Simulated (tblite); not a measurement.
# Geometry relaxation of C₃H₈FPSi₂

- system: C₃H₈FPSi₂
- method: GFN2-xTB geometry optimisation, gas phase (tblite 0.8.0)

It belongs to a series of runs on one base structure; here: H on Si replaced by propynyl.

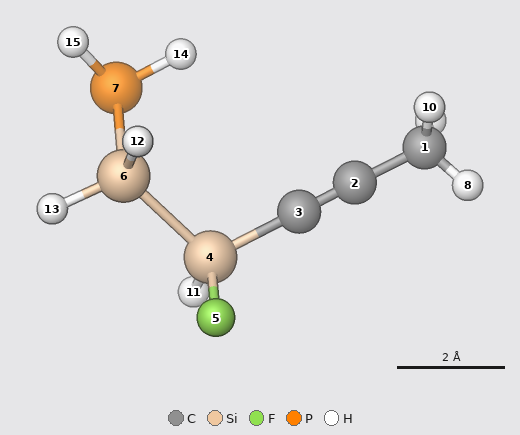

Fig. 1: The input geometry (ball-and-stick view, seen at a tilt; atoms are numbered from 1 in the order of the input).

**The input**
```
{"job": {"kind": "relax", "xc": "GFN2-xTB", "basis": "xTB"}, "charge": 0, "multiplicity": 1}
C      3.146000     0.835800     0.865700
C      2.034000     0.218400     0.118400
C      1.149800    -0.305500    -0.477400
Si    -0.259800    -1.098100    -1.441800
F      0.072100    -2.671800    -1.576000
Si    -2.251300    -0.805000    -0.300800
P     -2.731500     1.355500     0.004100
H      4.105700     0.417200     0.571000
H      3.174300     1.912700     0.679300
H      3.014400     0.684200     1.947800
H     -0.351300    -0.520100    -2.799900
H     -2.210500    -1.415200     1.062300
H     -3.401500    -1.399600    -1.021700
H     -1.725700     1.624500     0.965600
H     -3.769200     1.174900     0.956900
```

The first line tells a small driver script what to run in tblite; the rest is the geometry in Å.

Launched with:
```bash
OMP_NUM_THREADS=1 python <driver script> task.json out
```

**Log**
```
step      E/eV     max force
  0    -576.69982    2.995
  1    -576.59055    5.981
  2    -576.77911    0.747
  3    -576.79751    0.347
  4    -576.82013    0.730
  5    -576.83813    0.514
  6    -576.84972    0.226
  7    -576.85398    0.147
  8    -576.85597    0.134
  9    -576.85808    0.144
 10    -576.86034    0.127
 11    -576.86244    0.113
 12    -576.86402    0.086
 13    -576.86513    0.091
 14    -576.86582    0.078
 15    -576.86625    0.045
 16    -576.86655    0.038
 17    -576.86680    0.042
 18    -576.86701    0.039
 19    -576.86717    0.031
 20    -576.86730    0.031
 21    -576.86742    0.028
 22    -576.86752    0.025
 23    -576.86758    0.020
 24    -576.86764    0.020
 25    -576.86770    0.027
 26    -576.86777    0.028
 27    -576.86782    0.018
 28    -576.86785    0.010
 29    -576.86787    0.011
 30    -576.86789    0.017
 31    -576.86791    0.019
 32    -576.86795    0.015
 33    -576.86797    0.011
 34    -576.86799    0.011
 35    -576.86801    0.012
 36    -576.86803    0.016
 37    -576.86806    0.019
 38    -576.86809    0.018
 39    -576.86812    0.015
 40    -576.86814    0.014
 41    -576.86816    0.013
 42    -576.86820    0.021
 43    -576.86823    0.024
 44    -576.86827    0.015
 45    -576.86828    0.010
```

**Trajectory as extended XYZ (Å, eV, eV/Å), 15 of the 46 frames kept, from step=0 to step=45**
```
15
Properties=species:S:1:pos:R:3:forces:R:3 step=0 energy=-576.69982
C     3.1460    0.8358    0.8657   -0.6640  -0.0920  -0.0240
C     2.0340    0.2184    0.1184    2.3010   1.2000   1.4960
C     1.1498   -0.3055   -0.4774   -1.9440  -1.2520  -1.5130
Si   -0.2598   -1.0981   -1.4418    0.2800   0.8570   0.3510
F     0.0721   -2.6718   -1.5760    0.0010   0.0960  -0.0780
Si   -2.2513   -0.8050   -0.3008   -0.0130  -0.4410   0.4720
P    -2.7315    1.3555    0.0041   -0.1290   0.3450   0.4640
H     4.1057    0.4172    0.5710   -0.0880  -0.1370  -0.0960
H     3.1743    1.9127    0.6793   -0.1010  -0.1230  -0.0530
H     3.0144    0.6842    1.9478   -0.0450  -0.0420  -0.3600
H    -0.3513   -0.5201   -2.7999    0.2740  -0.3020   0.1920
H    -2.2105   -1.4152    1.0623   -0.0840  -0.0020  -0.3250
H    -3.4015   -1.3996   -1.0217    0.0990   0.1270   0.1550
H    -1.7257    1.6245    0.9656   -0.5170  -0.2400  -0.3270
H    -3.7692    1.1749    0.9569    0.6320   0.0040  -0.3520
15
Properties=species:S:1:pos:R:3:forces:R:3 step=3 energy=-576.79751
C     3.1360    0.8353    0.8657   -0.0750  -0.0330  -0.0790
C     2.0449    0.2202    0.1242    0.2710   0.0840   0.1640
C     1.1481   -0.3105   -0.4860   -0.0650  -0.1190  -0.2110
Si   -0.2557   -1.0764   -1.4329    0.0460   0.2650   0.1970
F     0.0708   -2.6631   -1.5783   -0.0580   0.3410  -0.0310
Si   -2.2517   -0.8157   -0.2871    0.0070  -0.0020   0.1420
P    -2.7350    1.3643    0.0137   -0.0170   0.0380  -0.1190
H     4.1000    0.4136    0.5687   -0.1680  -0.0630  -0.0470
H     3.1706    1.9098    0.6775   -0.1060  -0.0410  -0.0550
H     3.0121    0.6824    1.9395   -0.0850  -0.0580  -0.0790
H    -0.3413   -0.5306   -2.7941    0.2320  -0.2000   0.0720
H    -2.2138   -1.4172    1.0543   -0.0790  -0.1330   0.0030
H    -3.3984   -1.3951   -1.0160    0.0460   0.0870   0.1250
H    -1.7423    1.6165    0.9569   -0.2410  -0.1380  -0.0450
H    -3.7490    1.1746    0.9477    0.2920  -0.0290  -0.0360
15
Properties=species:S:1:pos:R:3:forces:R:3 step=6 energy=-576.84972
C     3.1278    0.8338    0.8601    0.0870   0.0290   0.0810
C     2.0540    0.2146    0.1273    0.0770   0.0910   0.0480
C     1.1692   -0.3108   -0.4985   -0.0740  -0.0420  -0.0980
Si   -0.2553   -1.0342   -1.4061   -0.1380  -0.0050  -0.0590
F     0.0617   -2.6126   -1.5829   -0.0320   0.0220   0.0320
Si   -2.2499   -0.8145   -0.2652    0.0120   0.1550  -0.0100
P    -2.7372    1.3699   -0.0084    0.0290  -0.0860  -0.2070
H     4.0786    0.4021    0.5598    0.1050  -0.0490  -0.0530
H     3.1537    1.9049    0.6682   -0.0450   0.0410  -0.0420
H     2.9986    0.6734    1.9282   -0.0480  -0.0180   0.0790
H    -0.3031   -0.5617   -2.7841    0.1270   0.0170  -0.0860
H    -2.2271   -1.4401    1.0570   -0.0580  -0.1330   0.1460
H    -3.3920   -1.3814   -0.9959   -0.0380   0.0090   0.0370
H    -1.7775    1.5953    0.9508    0.1100   0.0160   0.0570
H    -3.7060    1.1691    0.9435   -0.1140  -0.0470   0.0770
15
Properties=species:S:1:pos:R:3:forces:R:3 step=10 energy=-576.86034
C     3.1351    0.8339    0.8651   -0.0590  -0.0330  -0.0550
C     2.0552    0.2193    0.1261   -0.0070  -0.0250  -0.0210
C     1.1731   -0.3079   -0.5069   -0.0070   0.0510   0.0030
Si   -0.2670   -1.0233   -1.4111    0.0840   0.0310  -0.0140
F     0.0531   -2.6024   -1.5777   -0.0510   0.0060   0.0320
Si   -2.2517   -0.8070   -0.2519   -0.0030  -0.1180   0.0480
P    -2.7367    1.3661   -0.0195   -0.0150   0.0360   0.1120
H     4.0863    0.3971    0.5544   -0.0490   0.0550   0.0580
H     3.1464    1.9065    0.6628    0.0370  -0.0580   0.0370
H     2.9919    0.6705    1.9349    0.0420   0.0170  -0.0650
H    -0.2745   -0.5637   -2.7970    0.0670   0.0180  -0.0290
H    -2.2393   -1.4607    1.0701   -0.0320  -0.0140  -0.0290
H    -3.3953   -1.3760   -0.9843   -0.0100   0.0170   0.0430
H    -1.7727    1.5931    0.9469    0.0060   0.0150  -0.0620
H    -3.7082    1.1624    0.9419   -0.0030   0.0020  -0.0570
15
Properties=species:S:1:pos:R:3:forces:R:3 step=13 energy=-576.86513
C     3.1342    0.8306    0.8633   -0.0220   0.0110  -0.0120
C     2.0556    0.2202    0.1226    0.0300  -0.0190   0.0040
C     1.1725   -0.2996   -0.5134   -0.0540   0.0160  -0.0240
Si   -0.2670   -1.0127   -1.4186    0.0040   0.0000   0.0020
F     0.0401   -2.5970   -1.5692   -0.0390   0.0130   0.0190
Si   -2.2522   -0.8145   -0.2383    0.0550   0.0060  -0.0710
P    -2.7376    1.3653   -0.0150    0.0170  -0.0640  -0.0620
H     4.0881    0.4001    0.5578   -0.0220   0.0070   0.0240
H     3.1466    1.9019    0.6636    0.0300   0.0120   0.0170
H     2.9926    0.6705    1.9327    0.0170  -0.0090  -0.0290
H    -0.2455   -0.5614   -2.8103    0.0240   0.0010   0.0370
H    -2.2522   -1.4777    1.0769   -0.0040  -0.0110   0.0000
H    -3.4003   -1.3706   -0.9708   -0.0240  -0.0050   0.0180
H    -1.7660    1.5948    0.9374    0.0070   0.0270   0.0330
H    -3.7133    1.1580    0.9349   -0.0180   0.0150   0.0450
15
Properties=species:S:1:pos:R:3:forces:R:3 step=16 energy=-576.86655
C     3.1321    0.8308    0.8614    0.0260   0.0110   0.0110
C     2.0567    0.2177    0.1205   -0.0060   0.0090  -0.0120
C     1.1688   -0.2942   -0.5157    0.0090   0.0240   0.0130
Si   -0.2663   -1.0104   -1.4206   -0.0180  -0.0100  -0.0010
F     0.0325   -2.5955   -1.5649   -0.0190  -0.0210   0.0090
Si   -2.2479   -0.8179   -0.2408   -0.0180  -0.0130   0.0020
P    -2.7365    1.3593   -0.0167    0.0030  -0.0160   0.0170
H     4.0867    0.4016    0.5610    0.0210  -0.0190  -0.0160
H     3.1499    1.9022    0.6656   -0.0010   0.0240  -0.0060
H     2.9944    0.6696    1.9297   -0.0190  -0.0140   0.0210
H    -0.2357   -0.5601   -2.8104    0.0130   0.0090   0.0000
H    -2.2555   -1.4822    1.0767    0.0130   0.0040  -0.0360
H    -3.4038   -1.3699   -0.9654   -0.0070  -0.0070   0.0070
H    -1.7646    1.5982    0.9370   -0.0290   0.0080  -0.0060
H    -3.7152    1.1587    0.9362    0.0320   0.0100  -0.0030
15
Properties=species:S:1:pos:R:3:forces:R:3 step=19 energy=-576.86717
C     3.1341    0.8320    0.8617   -0.0020  -0.0100  -0.0050
C     2.0580    0.2188    0.1188    0.0060   0.0300   0.0020
C     1.1667   -0.2890   -0.5161    0.0020   0.0040   0.0080
Si   -0.2676   -1.0104   -1.4215    0.0240   0.0000   0.0100
F     0.0258   -2.5971   -1.5614   -0.0100  -0.0080   0.0050
Si   -2.2480   -0.8207   -0.2424   -0.0230  -0.0040  -0.0010
P    -2.7355    1.3544   -0.0169   -0.0070   0.0290  -0.0050
H     4.0884    0.4001    0.5608   -0.0060   0.0070   0.0000
H     3.1515    1.9048    0.6662    0.0050  -0.0240   0.0080
H     2.9929    0.6674    1.9302   -0.0040   0.0030  -0.0150
H    -0.2286   -0.5583   -2.8105    0.0050   0.0020  -0.0020
H    -2.2554   -1.4848    1.0727    0.0180  -0.0140  -0.0010
H    -3.4071   -1.3706   -0.9618   -0.0150  -0.0130  -0.0080
H    -1.7671    1.6011    0.9365   -0.0030   0.0010  -0.0010
H    -3.7125    1.1602    0.9371    0.0090  -0.0030   0.0050
15
Properties=species:S:1:pos:R:3:forces:R:3 step=22 energy=-576.86752
C     3.1353    0.8318    0.8615   -0.0030   0.0030  -0.0010
C     2.0587    0.2230    0.1176   -0.0070   0.0010  -0.0050
C     1.1662   -0.2853   -0.5149   -0.0070  -0.0120  -0.0040
Si   -0.2660   -1.0105   -1.4206   -0.0130   0.0040   0.0010
F     0.0206   -2.5990   -1.5587    0.0000   0.0100   0.0050
Si   -2.2508   -0.8223   -0.2440    0.0070   0.0190  -0.0150
P    -2.7359    1.3551   -0.0178   -0.0060   0.0060  -0.0110
H     4.0890    0.3997    0.5603    0.0020  -0.0010   0.0010
H     3.1533    1.9040    0.6676    0.0140   0.0080   0.0060
H     2.9913    0.6663    1.9290    0.0040  -0.0020   0.0010
H    -0.2239   -0.5573   -2.8101    0.0050  -0.0090   0.0140
H    -2.2524   -1.4881    1.0700    0.0120  -0.0130   0.0070
H    -3.4112   -1.3730   -0.9610   -0.0110  -0.0080  -0.0070
H    -1.7691    1.6029    0.9362    0.0150  -0.0010  -0.0010
H    -3.7095    1.1607    0.9384   -0.0130  -0.0060   0.0090
15
Properties=species:S:1:pos:R:3:forces:R:3 step=26 energy=-576.86777
C     3.1357    0.8322    0.8609    0.0010   0.0020  -0.0020
C     2.0577    0.2262    0.1157    0.0040  -0.0010   0.0040
C     1.1650   -0.2852   -0.5143    0.0060   0.0010   0.0070
Si   -0.2678   -1.0097   -1.4194   -0.0020   0.0030   0.0060
F     0.0170   -2.5984   -1.5555    0.0020   0.0000   0.0050
Si   -2.2532   -0.8208   -0.2467   -0.0180  -0.0090   0.0130
P    -2.7378    1.3570   -0.0184   -0.0060  -0.0060   0.0160
H     4.0894    0.3991    0.5601   -0.0090  -0.0030  -0.0020
H     3.1578    1.9051    0.6700    0.0040   0.0010   0.0020
H     2.9912    0.6650    1.9283    0.0020  -0.0020  -0.0040
H    -0.2195   -0.5583   -2.8079    0.0010  -0.0010  -0.0110
H    -2.2475   -1.4920    1.0673    0.0040   0.0110  -0.0250
H    -3.4151   -1.3758   -0.9614    0.0130   0.0080   0.0070
H    -1.7677    1.6035    0.9343   -0.0010  -0.0050  -0.0150
H    -3.7097    1.1600    0.9404    0.0000   0.0000  -0.0020
15
Properties=species:S:1:pos:R:3:forces:R:3 step=29 energy=-576.86787
C     3.1359    0.8328    0.8605    0.0020  -0.0010   0.0010
C     2.0576    0.2276    0.1152    0.0020   0.0030   0.0050
C     1.1648   -0.2852   -0.5134   -0.0010   0.0030   0.0050
Si   -0.2691   -1.0087   -1.4182    0.0080   0.0030  -0.0030
F     0.0155   -2.5977   -1.5533    0.0010   0.0010   0.0060
Si   -2.2555   -0.8203   -0.2471    0.0070   0.0040  -0.0060
P    -2.7394    1.3571   -0.0176   -0.0070  -0.0040  -0.0050
H     4.0888    0.3983    0.5597   -0.0010  -0.0040  -0.0050
H     3.1604    1.9060    0.6714   -0.0020  -0.0030  -0.0010
H     2.9914    0.6641    1.9276    0.0010   0.0000   0.0000
H    -0.2171   -0.5592   -2.8076   -0.0020  -0.0010  -0.0050
H    -2.2448   -1.4931    1.0640   -0.0010   0.0000   0.0040
H    -3.4159   -1.3764   -0.9609   -0.0030   0.0030  -0.0020
H    -1.7669    1.6032    0.9319    0.0010  -0.0040  -0.0040
H    -3.7100    1.1595    0.9415   -0.0040   0.0010   0.0100
15
Properties=species:S:1:pos:R:3:forces:R:3 step=32 energy=-576.86795
C     3.1365    0.8329    0.8606    0.0030  -0.0010   0.0030
C     2.0577    0.2289    0.1161   -0.0100  -0.0040  -0.0030
C     1.1646   -0.2846   -0.5114   -0.0050   0.0020  -0.0040
Si   -0.2681   -1.0076   -1.4182   -0.0050   0.0000  -0.0090
F     0.0151   -2.5972   -1.5505    0.0030   0.0050   0.0040
Si   -2.2559   -0.8195   -0.2485    0.0130  -0.0040  -0.0070
P    -2.7423    1.3561   -0.0175   -0.0070   0.0090   0.0020
H     4.0880    0.3969    0.5583    0.0090  -0.0030  -0.0020
H     3.1616    1.9058    0.6720    0.0010   0.0050  -0.0030
H     2.9918    0.6636    1.9273    0.0050   0.0000   0.0110
H    -0.2165   -0.5599   -2.8087    0.0010  -0.0040   0.0070
H    -2.2430   -1.4931    1.0621   -0.0020  -0.0010   0.0070
H    -3.4166   -1.3759   -0.9611   -0.0050  -0.0010  -0.0050
H    -1.7663    1.6020    0.9290   -0.0050  -0.0020  -0.0050
H    -3.7110    1.1596    0.9443    0.0050  -0.0010   0.0050
15
Properties=species:S:1:pos:R:3:forces:R:3 step=35 energy=-576.86801
C     3.1373    0.8327    0.8608   -0.0020  -0.0030   0.0000
C     2.0570    0.2301    0.1167   -0.0010  -0.0020   0.0020
C     1.1637   -0.2837   -0.5103   -0.0020   0.0060  -0.0050
Si   -0.2679   -1.0064   -1.4189   -0.0050  -0.0020   0.0020
F     0.0147   -2.5962   -1.5472    0.0050  -0.0020   0.0000
Si   -2.2556   -0.8192   -0.2502   -0.0110  -0.0010   0.0050
P    -2.7458    1.3561   -0.0174   -0.0020  -0.0010  -0.0010
H     4.0880    0.3954    0.5569   -0.0010   0.0040   0.0050
H     3.1631    1.9060    0.6724    0.0020  -0.0050   0.0000
H     2.9928    0.6631    1.9278    0.0090   0.0020  -0.0010
H    -0.2151   -0.5611   -2.8094    0.0020   0.0000  -0.0040
H    -2.2416   -1.4935    1.0608   -0.0020   0.0040  -0.0030
H    -3.4177   -1.3756   -0.9616    0.0040   0.0000  -0.0020
H    -1.7663    1.6008    0.9254   -0.0050   0.0040  -0.0020
H    -3.7112    1.1592    0.9477    0.0070  -0.0040   0.0050
15
Properties=species:S:1:pos:R:3:forces:R:3 step=39 energy=-576.86812
C     3.1381    0.8315    0.8614    0.0020   0.0010   0.0000
C     2.0553    0.2309    0.1185    0.0060  -0.0020   0.0040
C     1.1614   -0.2797   -0.5104    0.0020   0.0060   0.0010
Si   -0.2690   -1.0051   -1.4196    0.0050   0.0020   0.0060
F     0.0164   -2.5950   -1.5418    0.0020   0.0010  -0.0020
Si   -2.2578   -0.8186   -0.2521   -0.0020   0.0100  -0.0030
P    -2.7527    1.3558   -0.0178    0.0020  -0.0070   0.0010
H     4.0882    0.3940    0.5559   -0.0030  -0.0050  -0.0030
H     3.1661    1.9046    0.6727   -0.0030   0.0000  -0.0010
H     2.9979    0.6629    1.9291   -0.0040  -0.0020  -0.0050
H    -0.2125   -0.5633   -2.8114    0.0000  -0.0030   0.0020
H    -2.2404   -1.4923    1.0585   -0.0050   0.0000   0.0040
H    -3.4186   -1.3754   -0.9640   -0.0040  -0.0070  -0.0050
H    -1.7681    1.6006    0.9190    0.0080   0.0130   0.0000
H    -3.7089    1.1570    0.9556   -0.0050  -0.0070   0.0030
15
Properties=species:S:1:pos:R:3:forces:R:3 step=42 energy=-576.86820
C     3.1389    0.8310    0.8615    0.0050   0.0000   0.0010
C     2.0552    0.2311    0.1202   -0.0030   0.0000  -0.0050
C     1.1604   -0.2762   -0.5101    0.0010   0.0000   0.0020
Si   -0.2689   -1.0041   -1.4190   -0.0020   0.0020  -0.0020
F     0.0181   -2.5942   -1.5389    0.0010   0.0070  -0.0010
Si   -2.2598   -0.8172   -0.2538    0.0070  -0.0200  -0.0030
P    -2.7567    1.3548   -0.0174   -0.0030   0.0150   0.0110
H     4.0879    0.3923    0.5549    0.0060  -0.0050  -0.0060
H     3.1674    1.9039    0.6729   -0.0020   0.0060  -0.0020
H     3.0004    0.6624    1.9292   -0.0070  -0.0030   0.0070
H    -0.2113   -0.5651   -2.8122   -0.0010  -0.0040   0.0100
H    -2.2405   -1.4913    1.0572   -0.0080   0.0020  -0.0040
H    -3.4195   -1.3766   -0.9664    0.0030  -0.0020   0.0000
H    -1.7678    1.6029    0.9148    0.0010   0.0090  -0.0070
H    -3.7083    1.1543    0.9607    0.0010  -0.0050  -0.0020
15
Properties=species:S:1:pos:R:3:forces:R:3 step=45 energy=-576.86828
C     3.1406    0.8301    0.8619    0.0000  -0.0020  -0.0010
C     2.0550    0.2315    0.1219    0.0010   0.0080  -0.0060
C     1.1589   -0.2712   -0.5100   -0.0020  -0.0070   0.0040
Si   -0.2691   -1.0022   -1.4183   -0.0020  -0.0010   0.0010
F     0.0202   -2.5919   -1.5349    0.0010   0.0000   0.0010
Si   -2.2617   -0.8172   -0.2561    0.0010  -0.0030   0.0020
P    -2.7626    1.3549   -0.0161   -0.0020   0.0000  -0.0030
H     4.0881    0.3894    0.5528    0.0020   0.0040   0.0010
H     3.1690    1.9032    0.6729    0.0040  -0.0040   0.0020
H     3.0031    0.6612    1.9298   -0.0020  -0.0010  -0.0010
H    -0.2088   -0.5682   -2.8122   -0.0030   0.0030   0.0000
H    -2.2423   -1.4903    1.0554   -0.0070  -0.0010  -0.0040
H    -3.4206   -1.3784   -0.9696    0.0080   0.0020   0.0030
H    -1.7674    1.6074    0.9081   -0.0030   0.0040  -0.0030
H    -3.7069    1.1497    0.9679    0.0030  -0.0020   0.0030
```

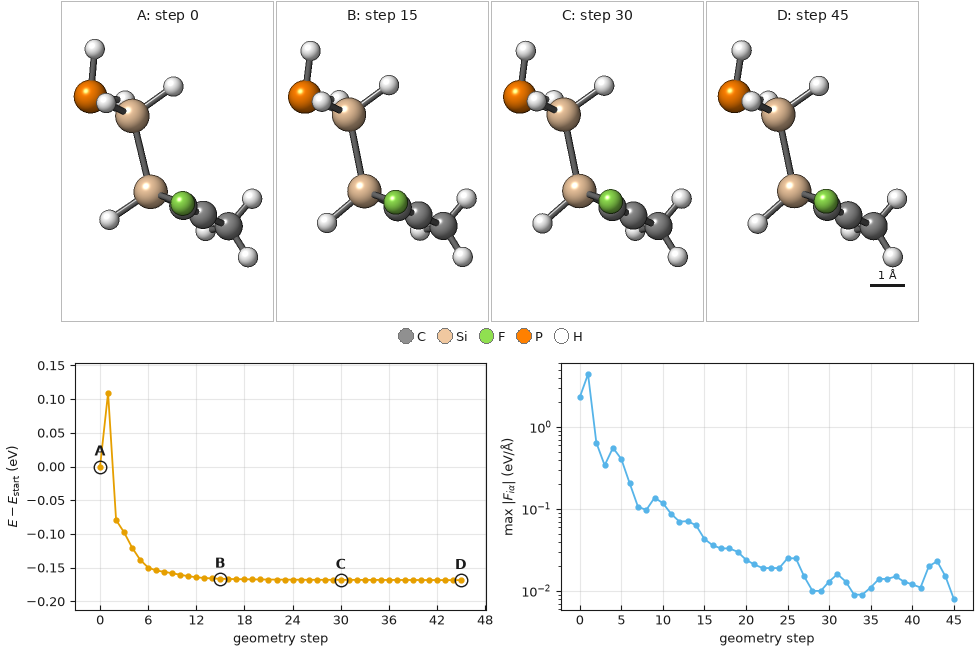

Fig. 2: Frames of the relaxation (ball-and-stick view, seen at a tilt) above the curves, on which the letters mark them (steps are counted from 0).

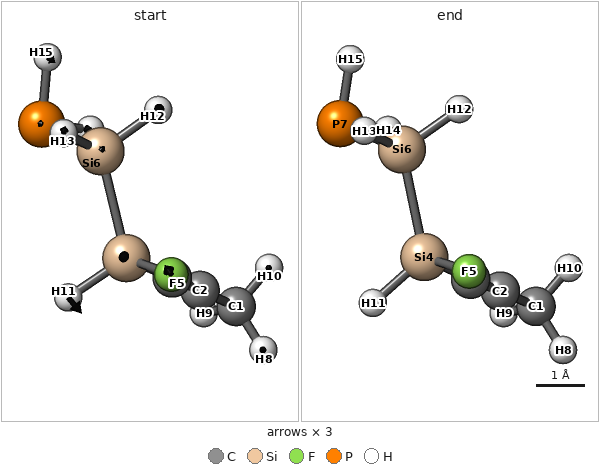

Fig. 3: Before (left) and after (right) the relaxation, at one scale (ball-and-stick view, seen at a tilt). The black arrows give the displacements, magnified 3 times. H11 moves most after the best rigid fit: 0.15 Å. Largest moves by element: H 0.15 Å, F 0.10 Å, Si 0.10 Å, C 0.05 Å, P 0.04 Å. Distances before and after: C3–Si4 1.883 → 1.844 Å, P7–H14 1.417 → 1.381 Å, C1–C2 1.475 → 1.444 Å, Si6–H12 1.494 → 1.474 Å. Among the angles that change: Si6–Si4–H11 110.5° → 119.4°, F5–Si4–H11 108.5° → 102.4°, P7–Si6–H12 106.0° → 110.5°. Over 45 geometry steps the energy falls by 0.168 eV. The largest force component goes from 2.3 to 0.008 eV/Å. (Atoms are counted from 1 in the order of the input.)

**Key numbers**

- outcome: converged
- total energy: −576.8683 eV
- hardware: 1 CPU thread, shared host
- peak memory: 0.18 GiB

Cost: the GFN2-xTB geometry optimisation behind this (15 atoms in its input) needed 0.32 s of wall time on one thread of Arm Neoverse V2. The machine was shared, so the time is rough.
